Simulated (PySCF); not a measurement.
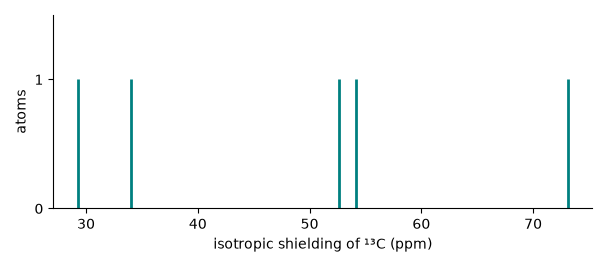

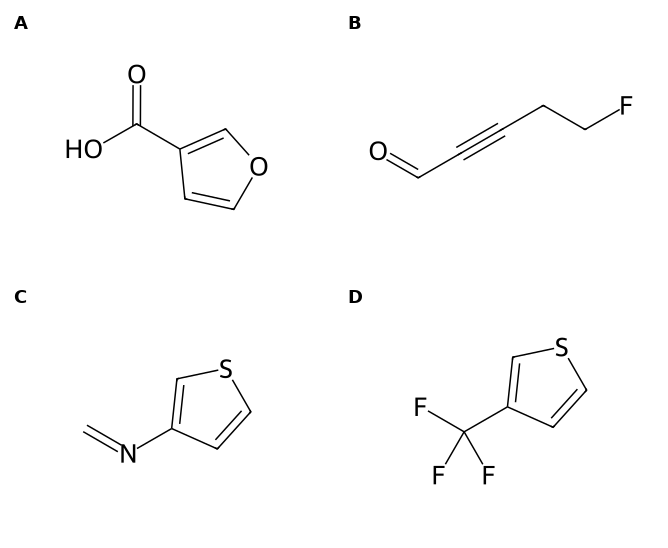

The sticks are computed shieldings of one of the molecules, for one fixed geometry (GFN2-xTB) with near-equal lines merged to their mean. Low shielding means a high chemical shift. Method: GIAO PBE0/pcSseg-1 NMR shielding, non-relativistic, gas phase (PySCF 2.14.0).

> Which molecule gives this pattern?

C, `C=Nc1ccsc1`. Its 5 C atoms give lines at 29.2, 34.0, 52.6, 54.2, 73.1 ppm.

Run times: 4 timed runs behind this (PBE0/pcSseg-1 NMR shielding; inputs of 12 atoms) needed 12 to 23 s of wall time each, on one thread (processor not recorded).
